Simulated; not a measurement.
SiH₅: several calculations on one system

Part 1: Relaxation

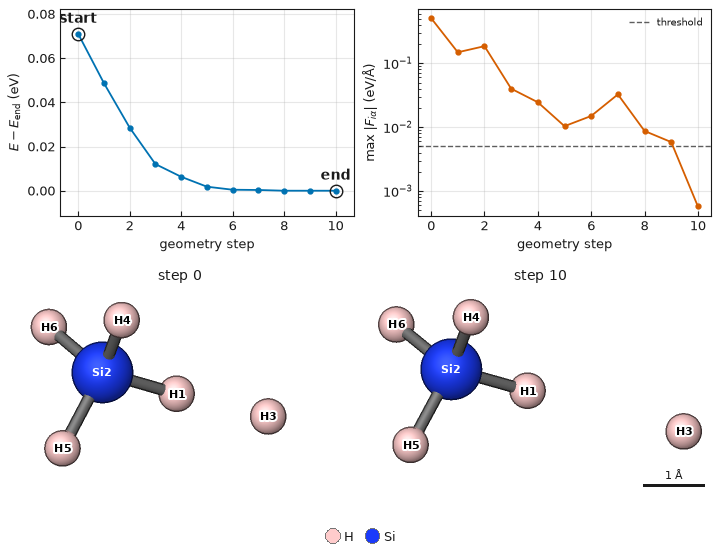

First and last geometry of a relaxation of SiH₅ (multiplicity 2) (started from a transition state, displaced along its imaginary mode), with the history of the run. Style: ball-and-stick. Shown from a free direction.

These are results of UKS PBE0-D4/def2-TZVP, not measurements. (force threshold 0.005 eV/Å; at most 200 steps)

Did the run converge, and what did it change?

Answer. It converged. After 10 geometry steps the energy has fallen by 0.071 eV. Largest force component: 0.51 eV/Å at the start, 0.00057 eV/Å at the end. The atom that moves furthest after the best rigid fit is H3 (1.08 Å). By element the largest moves are H 1.08 Å, Si 0.21 Å. Some distances before and after: H1–Si2 1.461 → 1.485 Å, Si2–H4 1.479 → 1.485 Å.

```tsv
step	E − E(0), eV	largest force component, eV/Å
0	0.0000	0.5086
1	-0.0223	0.1487
2	-0.0425	0.1853
3	-0.0590	0.0400
4	-0.0647	0.0245
5	-0.0692	0.0104
6	-0.0706	0.0150
7	-0.0707	0.0326
8	-0.0710	0.0087
9	-0.0710	0.0058
10	-0.0710	0.0006
```

Part 2: Relaxation

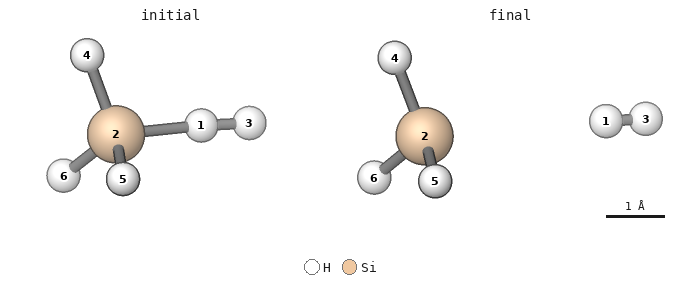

The structure of SiH₅ (multiplicity 2) (started from a transition state, displaced along its imaginary mode) before (left) and after (right) a relaxation, at one scale.

Style: ball-and-stick. Shown at a tilt.

Method: UKS PBE0-D4/def2-TZVP.

The input:
```yaml
crystal:
  periodic: [false, false, false]
  atoms:
    - {symbol: H, position_ang: [-1.021754, -0.567579, -0.157958]}
    - {symbol: Si, position_ang: [0.399760, 0.207107, 0.070609]}
    - {symbol: H, position_ang: [-1.810070, -0.969305, -0.334821]}
    - {symbol: H, position_ang: [0.400906, 0.726672, 1.468439]}
    - {symbol: H, position_ang: [0.496085, 1.330830, -0.896101]}
    - {symbol: H, position_ang: [1.535172, -0.727725, -0.150168]}
basis:
  gaussian: {orbitals: def2-TZVP}
magnetization: {spin_polarized: true, initial_magnetization: 1}
hamiltonian: {xc: pbe0, dispersion: d4}
relax: {f_tol: 0.005, max_steps: 200}
```

Command:
```bash
dft run in.yaml --threads 2 --pin off --events-out ev --progress --plain --max-ram 4352MiB
```

Question: Describe what moved and what it gained.

Answer: After 13 geometry steps the energy has fallen by 56.3 kJ/mol. The largest force component goes from 1.2 to 0.00077 eV/Å. The largest move after the best rigid fit is that of H1, 1.23 Å. Largest moves by element: H 1.23 Å, Si 0.60 Å. Some distances before and after: H1–Si2 1.635 → 3.465 Å, H1–H3 0.902 → 0.747 Å, Si2–H4 1.491 → 1.486 Å. Bonds break, among them: H1–Si2 (1.63 → 3.47 Å). Among the angles between lasting bonds that change: H5–Si2–H6 109.2° → 111.3°.

Part 3: Reaction

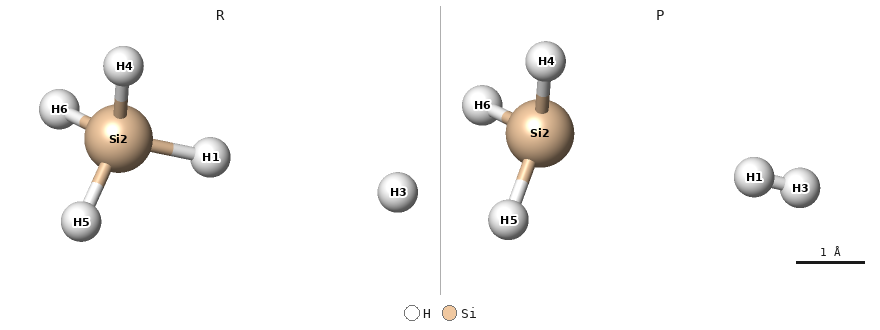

Reactant (R) and product (P) of one elementary step of SiH5 (multiplicity 2). A ball-and-stick model, seen at a tilt.

Stationary points at PBE0-D4/def2-TZVP, single-point energies with CCSD(T)/CBS, BLYP-D4, r2SCAN0-D4, r2SCAN-D4, SPW92 (LDA), wB97X-V (def2-TZVPP where no basis is named). The energies are electronic, without zero-point or thermal terms, and both ends are the relaxed geometries reached downhill from the saddle, with any fragments still in contact. CCSD(T)/CBS stands for a frozen-core estimate: MP2 correlation extrapolated from def2-TZVPP and def2-QZVPP, CCSD(T) minus MP2 from the smaller set.

R:
```xyz
6

H    -0.6366   -0.3420   -0.1257
Si    0.6508    0.3577    0.1140
H    -3.2540   -1.7883   -0.5702
H     0.6831    0.8709    1.5068
H     0.7818    1.4922   -0.8348
H     1.7750   -0.5905   -0.0901
```

P:
```xyz
6

H    -2.0879   -1.1425   -0.3771
Si    0.9157    0.4935    0.1807
H    -2.7357   -1.4878   -0.5167
H     0.9353    1.0146    1.5720
H     0.9554    1.5992   -0.8109
H     2.0173   -0.4770   -0.0480
```

> What is the transition state like, and how high is the barrier?

Counted by bonded pieces, R holds H + SiH₄ and P holds H₂ + SiH₃. From R over the saddle to P, a bond forms: H1–H3 (3.02 → 1.33 → 0.75 Å). A bond breaks: H1–Si2 (1.48 → 1.55 → 3.47 Å). The saddle has one imaginary mode, 694i cm⁻¹. The end P keeps a soft imaginary mode of 27i cm⁻¹, so it isn't quite a minimum. With CCSD(T)/CBS the barrier is 0.20 eV from R and 0.76 eV from P, and P lies 0.56 eV below R. By Pauling bond orders of the changing bonds the saddle lies closer to R, the higher end, as Hammond's postulate suggests.

```csv
level,barrier from R (eV),barrier from P (eV),P less R (eV)
CCSD(T)/CBS,0.20,0.76,−0.56
BLYP-D4,−0.02,0.67,−0.69
r2SCAN0-D4,0.02,0.66,−0.64
r2SCAN-D4,−0.02,0.65,−0.67
SPW92 (LDA),−0.17,0.39,−0.56
wB97X-V,0.21,0.68,−0.47
```

Against CCSD(T)/CBS, wB97X-V comes closest on the barrier from R (+0.01 eV) and SPW92 (LDA) misses most (−0.37 eV).

Saddle geometry:

```xyz
6

H    -0.9070   -0.5042   -0.1644
Si    0.4314    0.2346    0.0768
H    -2.0649   -1.1240   -0.3684
H     0.4520    0.7474    1.4702
H     0.5365    1.3632   -0.8824
H     1.5520   -0.7170   -0.1317
```

The saddle point in the same view, with dashed sticks for the bonds that form or break:

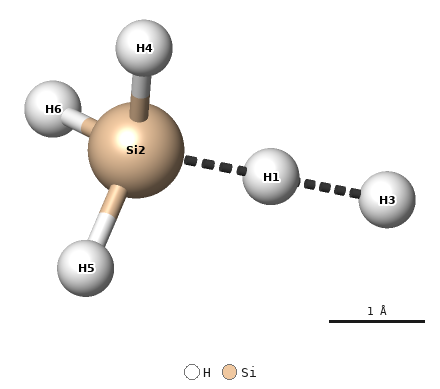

Limits of the set-up: the start holds two separate molecules, 3.0 Å apart at their closest, whose relative position is a soft coordinate.

Part 4: Path

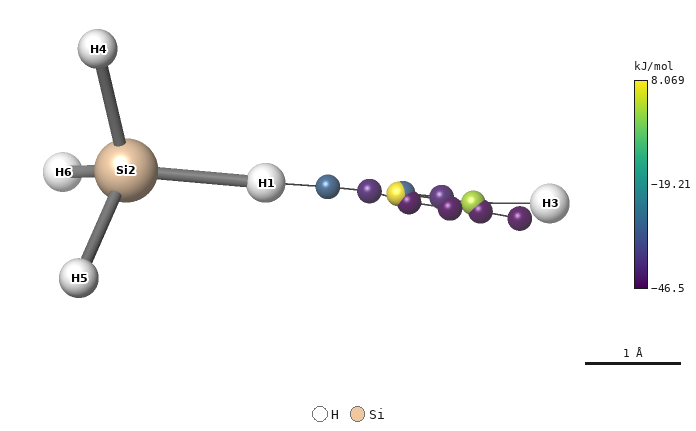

A nudged-elastic-band calculation for SiH₅ (multiplicity 2), made up of SiH$_{4}$ and H. Images are numbered from 0 (start) to 6 (end). The start is drawn whole; smaller spheres mark the moving atoms (H) in the later images, joined by lines and coloured by the energy of the image relative to the start. A ball-and-stick model, seen at a tilt.

Computed with UKS PBE0-D4/def2-SVP. Settings: 5 movable images; climbing image.

Describe the path and its energy.

A hydrogen atom shifts from one atom to another. Breaking: H1–Si2 (1.48 → 1.56 at the top → 3.47 Å). Forming: H1–H3 (3.02 → 1.34 at the top → 0.75 Å). The energy climbs by 8.1 kJ/mol to image 2 and then falls by 54.6 kJ/mol, so the end point sits at −46.5 kJ/mol. The band converged in 14 iterations. The largest component of the band force went from 2.5 to 0.038 eV/Å. The climbing image converged on the top of the path. The largest force component is 0.14 eV/Å at the start and 0.47 eV/Å at the end; unless such forces sit on atoms held in place, that end is no minimum, and the barrier measured from it can be far off.

Limits of the set-up: the start holds two separate molecules, 3.0 Å apart at their closest, whose relative position is a soft coordinate.

Cost: 56 s on 2 threads of Arm Neoverse V2 (shared host).
